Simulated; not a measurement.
# 1 ML Co on Nb(001), 1 substrate layers: which magnetic order is lowest

Does 1 ML Co on Nb(001), 1 substrate layers prefer parallel or opposed moments?

Calculated with an electronic-structure code; PBE; plane-wave spin-polarised DFT, collinear, PAW, relaxation of atoms; PAW set soft_1.

## (1) The structure

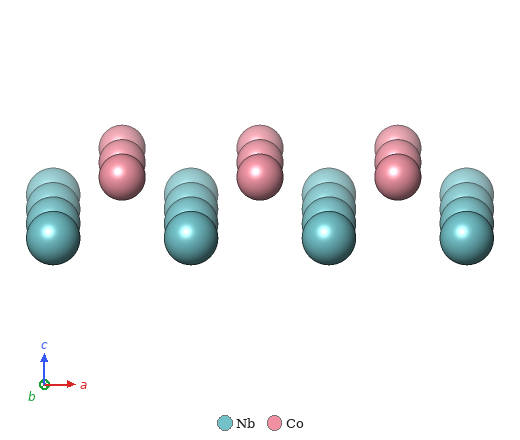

The cell as given, nearly edge on (niobium teal, cobalt pink). 3×3×1 cells are drawn. Some periodic images of atoms are drawn too.

The cell holds 2 atoms: 1 Nb and 1 Co. Its edges and angles: a = 3.328 Å, b = 3.328 Å, c = 15.305 Å, α = 90.0°, β = 90.0°, γ = 90.0°. pseudomorphic film on a typed substrate lattice, hard-sphere layer spacings, unrelaxed, 14 A of vacuum. Vacuum lies along c.

## (2) Coarse relaxation

The free atoms are relaxed at fixed cell.

The input, input.yaml:

```yaml
crystal:
  lattice:
    - [3.3279, 0.0, 0.0]
    - [0.0, 3.3279, 0.0]
    - [0.0, 0.0, 15.305429]
  atoms:
    - { symbol: Nb, position: [0.0, 0.0, 0.457354] }
    - { symbol: Co, position: [0.5, 0.5, 0.542646], spin: 2.0 }
magnetization:
  spin_polarized: true
kpoints:
  mp_grid: { grid: [8, 8, 1] }
hamiltonian:
  xc: pbe
  pseudopotentials: { kind: paw, paw: { folder: soft_1 } }
scf:
  occupations: { method: fermi_dirac, width: 0.15 }
  lower_state_search: "off"
relax:
  adjacent_minimum: "off"
  f_tol: 0.05
  max_steps: 40
```

Command:

```
dft run input.yaml --threads 4 --pin off --max-ram 8192MiB --backend cpu --events-out ev --progress --plain --runs-dir out
```

The runs that follow: relaxing the structure; run 1 (ferro +); order 2, typed as antiferro q=(1/2,1/2,0) +−; order 3, typed as antiferro q=(0,1/2,0) +−; ranking; do the couplings give these energies?. Settings of the main run: cutoff 420 eV, 10×10×1 k-mesh, Fermi-Dirac occupations, smearing width 0.15 eV, search for lower states off, start orbitals atoms, PAW set soft 1.

Before running: what should come out for the largest site moment in that state and next state?

Of the runs that finished, the antiferromagnetic state from the start «antiferro q=(0,1/2,0) +−» lies lowest, with moments up to 0.784 μB, 3.1 meV a magnetic atom below the next, another antiferromagnetic state. A coupling run on the lowest state with moments reads a negative rotation (-0.055 meV a cell at q = (-0.50, 0.00, 0.00) of its cell, a point of a coarse mesh), so another order, collinear or not, may lie lower; for orders in the ranking the self-consistent energies outweigh this reading. The couplings rank the orders as the self-consistent runs do; the largest miss is 7.52 meV, on an order at 12.3 meV.

```
lowest state found                : antiferromagnetic (started as antiferro q=(0,1/2,0) +−)
largest site moment in that state : 0.784 μB
net moment a cell in that state   : 0 μB
next state                        : antiferromagnetic, 3.10 meV a magnetic atom higher
```

These are free energies at a smearing of 0.15 eV.

[Logs and program files are shortened in this print: banners, set-up blocks, solver, clock and traceback lines can be left out without a mark of their own.]

Wall times in the study that this comes from, which may hold more runs than are used here (PBE, spin-polarised, NbCo, cutoff 420 eV), all on 4 threads of Arm Neoverse V1, shared host:

| run | atoms | k-mesh | wall time |
| --- | --- | --- | --- |
| relaxation of atoms | 2 | 8×8×1 | 18 s |
| relaxation of atoms | 2 | 10×10×1 | 16 s |
| SCF | 2 | 10×10×1 | 8.6 s |
| SCF | 4 | 5×10×1 | 16 s |
| SCF | 4 | 10×5×1 | 21 s |
| SCF, exchange couplings and bands, from a saved state | 4 | 10×5×1 | 5.2 min |

Each time is that of one step. Some steps read the files of earlier runs, which need not all be listed here.

[Logs are printed without paths, hosts, clocks, repeated set-up lines and the standing remarks that a program may print on its own settings, such as how far it seeks lower states.]

[Hosts, paths, dates, database ids (printed as entryN), source tags and the programs' standing remarks are cut or masked in the printed files.]

[Where a cell is said to come from a database of computed structures, the database is the Materials Project.]
